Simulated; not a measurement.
# Bands of In₂S₂ monolayer along high-symmetry lines in an electric field

In₂S₂ monolayer, a = 3.874 Å in the plane. Computed with PBE (a plane-wave cutoff of 420 eV and 12 × 12 × 1 k-points). The field stands at right angles to the layer. Each panel has its zero at its own valence-band top.

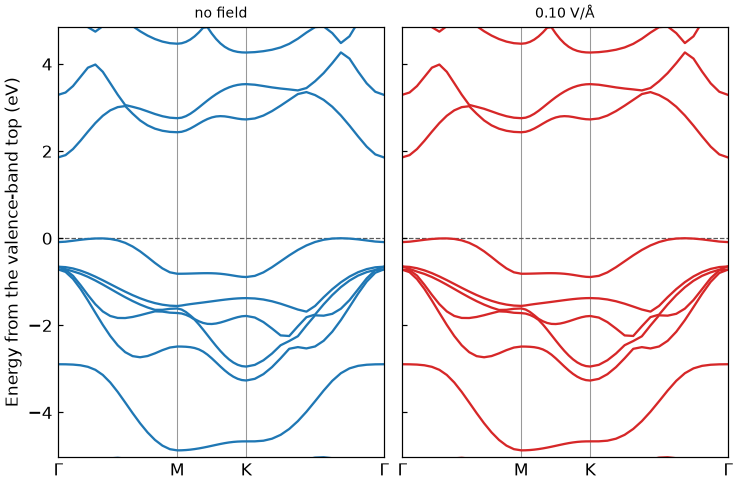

| field | gap on the path (eV) | smallest vertical gap (eV) | valence top | conduction bottom |
| --- | --- | --- | --- | --- |
| no field | 1.86 | 1.94 | between Γ and K (about 31 % of the way from Γ) | Γ |
| 0.10 V/Å | 1.86 | 1.94 | between Γ and K (about 31 % of the way from Γ) | Γ |

The gap on this path changes by less than 0.01 eV. Gaps from PBE tend to fall short of measured ones, often by a third or more. Spin–orbit coupling is left out.

What the underlying runs cost (PBE-D3(BJ), InS, 4 atoms, k-mesh 12×12×1, cutoff 420 eV), all on 2 threads of Arm Neoverse V2, shared host:

| run | wall time |
| --- | --- |
| SCF, bands and DOS | 13 s |
| SCF and bands | 13 s |
